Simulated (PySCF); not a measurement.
**C4H8O3Si (SMILES O=C1CO[C@H](CO)[SiH2]1): density, localisation and related maps**

| atom | x (Å) | y (Å) | z (Å) |
| --- | --- | --- | --- |
| O | 3.1524 | 0.9950 | -0.3659 |
| C | 2.0032 | 0.6619 | -0.2385 |
| C | 0.8344 | 1.6353 | -0.2083 |
| O | -0.3144 | 1.0122 | 0.2921 |
| C | -0.5003 | -0.2981 | -0.2705 |
| C | -1.6371 | -0.9533 | 0.5062 |
| O | -2.8572 | -0.2873 | 0.3238 |
| Si | 1.2315 | -1.1041 | -0.1195 |
| H | 1.0430 | 2.5021 | 0.4217 |
| H | 0.6795 | 1.9817 | -1.2450 |
| H | -0.8208 | -0.1832 | -1.3192 |
| H | -1.7863 | -1.9742 | 0.1493 |
| H | -1.3683 | -0.9816 | 1.5716 |
| H | -2.7090 | 0.6433 | 0.5316 |
| H | 1.4528 | -1.6801 | 1.2018 |
| H | 1.5892 | -1.9607 | -1.2427 |

Geometry: GFN2-xTB.

These are results of PySCF 2.14.0, CAM-B3LYP/def2-SVPD, SCF density, gas phase, not measurements.

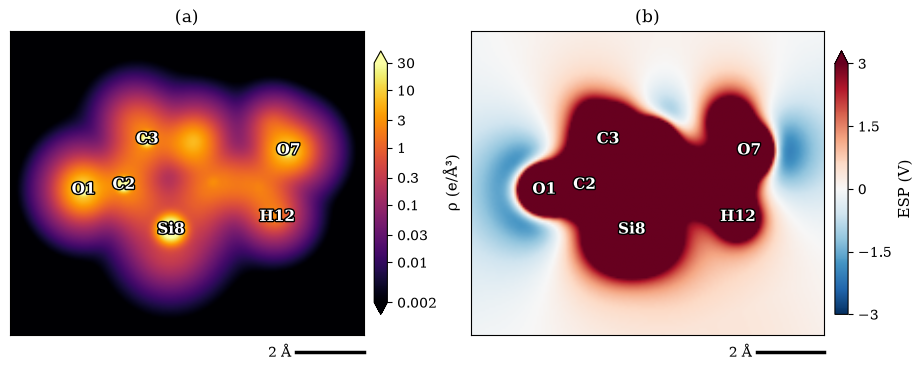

Figure 1. (a) total electron density; (b) molecular electrostatic potential on the plane of atoms O1, C2 and Si8.

Q: Describe what can be read from this map.

A: Atoms in the plane: O, C, Si and H. C–O (1.20 Å): ρ is about 3.4 e/Å³ halfway. C–C (1.52 Å): ρ at the midpoint is about 1.7 e/Å³. C–Si (1.93 Å): ρ at the midpoint is about 0.92 e/Å³. In this plane, outside the dense part of the molecule, the potential is most negative (−2.0 V) near O7.

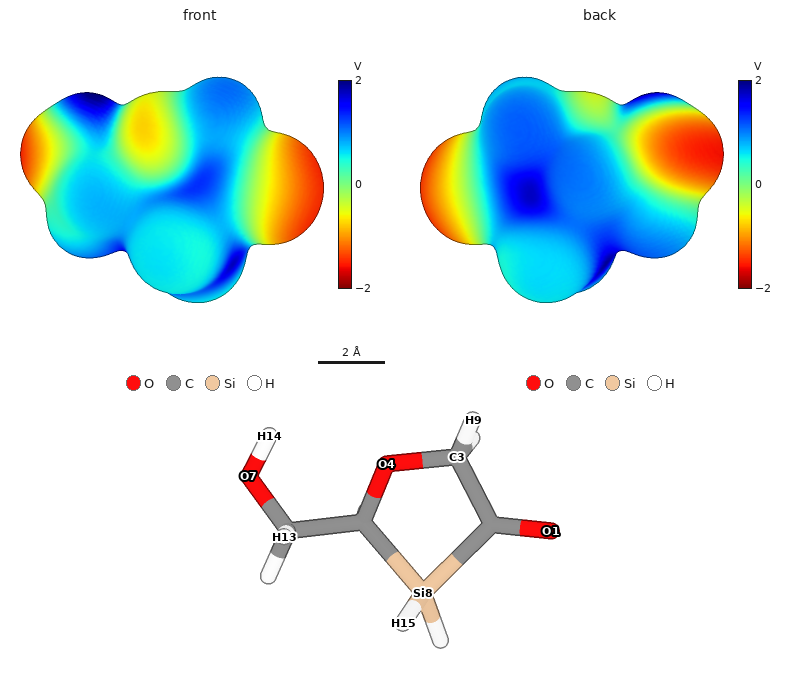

Figure 2. The molecular electrostatic potential painted on the density surface at 0.002 e/bohr³, seen from the front and from behind; red is negative and blue positive. The bare structure is drawn below in the same view.

Q: Which sites attract a positive test charge, and which a negative one?

A: A positive charge is drawn to the negative regions and a negative charge to the positive ones. The most negative region (about −1.5 V) lies over O7, the most positive (about +1.9 V) over Si8 and H14. O7 is a likely acceptor of a hydrogen bond.

The TDDFT CAM-B3LYP/def2-SVPD run behind this (16 atoms in its input) took 76 s of wall time on one thread of Arm Neoverse V2, with a peak memory of 1.1 GiB. The host was shared, so the time is rough.
